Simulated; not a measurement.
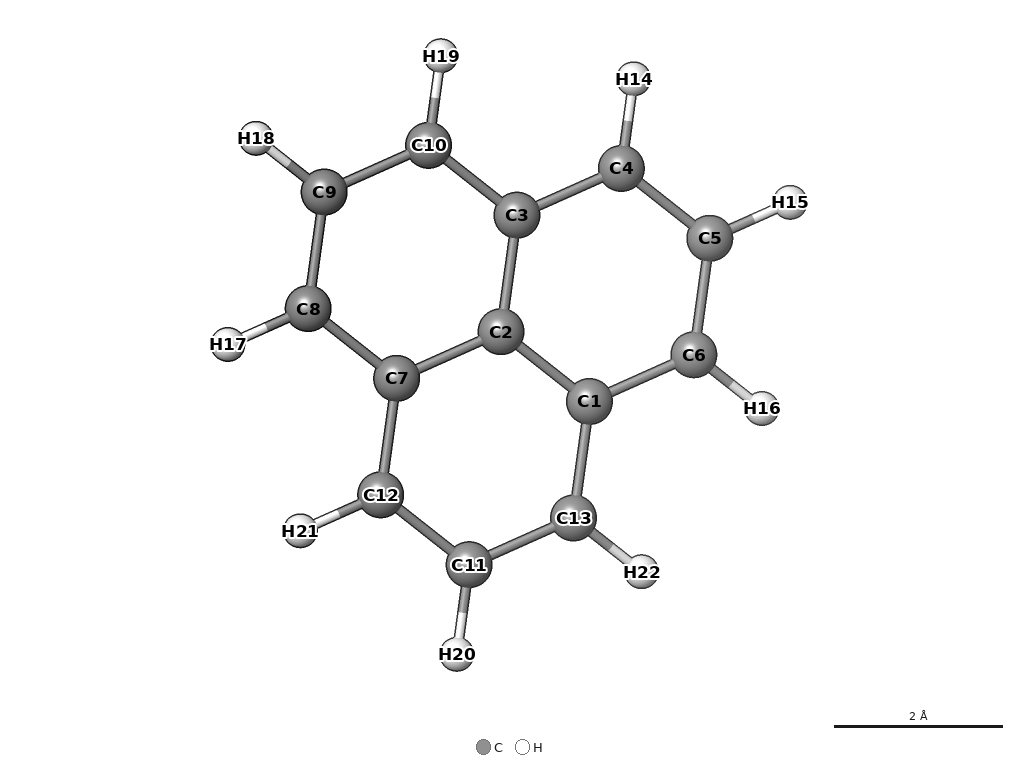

The species is neutral and a spin doublet. Geometry: a fixed input geometry, not necessarily a minimum. Basis: def2-SVP. Computed at fixed atoms with the program. R, U and RO name restricted, unrestricted and restricted open-shell orbitals; core potentials come with def2 and Stuttgart sets past Kr, some runs use density fitting (about 1 meV), and each entry rests on the lowest determinant that the runs found.

```xyz
22
charge 0, multiplicity 2
C     0.0000    1.4100    0.0000
C     1.2211    0.7050    0.0000
C     1.2211   -0.7050    0.0000
C     0.0000   -1.4100    0.0000
C    -1.2211   -0.7050    0.0000
C    -1.2211    0.7050    0.0000
C     2.4422    1.4100    0.0000
C     3.6633    0.7050    0.0000
C     3.6633   -0.7050    0.0000
C     2.4422   -1.4100    0.0000
C     1.2211    3.5250    0.0000
C     2.4422    2.8200    0.0000
C     0.0000    2.8200    0.0000
H     0.0000   -2.4950    0.0000
H    -2.1607   -1.2475    0.0000
H    -2.1607    1.2475    0.0000
H     4.6029    1.2475    0.0000
H     4.6029   -1.2475    0.0000
H     2.4422   -2.4950    0.0000
H     1.2211    4.6100    0.0000
H     3.3818    3.3625    0.0000
H    -0.9396    3.3625    0.0000
```

Give total energies (hartree) and ⟨S²⟩ of the determinant for RO-PBE0; ROHF; U-PBE0; U-ωB97X; UHF.

| method | energy (Eh) | ⟨S²⟩ |
| --- | --- | --- |
| ROHF | -497.1543 | 0.75 |
| UHF | -497.2135 | 2.06 |
| RO-PBE0 | -499.8581 | 0.75 |
| U-PBE0 | -499.8632 | 0.83 |
| U-ωB97X | -500.3112 | 0.91 |
